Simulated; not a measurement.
# O on Ni(100): the work function

The potential energy of an electron, averaged over planes parallel to the surface, for a clean slab of Ni(100) and one with O on its upper face (PBE). Zero is each slab's Fermi level.

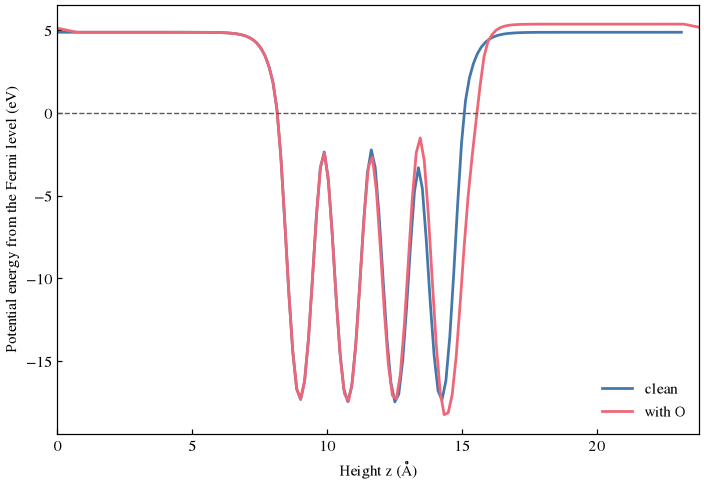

There is one O atom to 12.4 Å² of surface. O raises the work function of the covered face from 4.88 to 5.37 eV; the bare lower face of the same slab stays at 4.88 eV. A rise means that the layer carries a dipole with its negative end outwards, of 0.03 e Å for each adsorbate. The slopes at the cell's edges are the counter-step of the dipole correction.

Values given without a source come from calculations.

Measured cost of the runs behind these results (PBE, spin-polarised, cutoff 420 eV), all on 4 threads of Arm Neoverse V1, shared host:

| run | formula | atoms | k-mesh | wall time |
| --- | --- | --- | --- | --- |
| relaxation of atoms | Ni | 4 | 12×12×1 | 44 s |
| relaxation of atoms and DOS | Ni8O | 18 | 6×6×1 | 11 min |
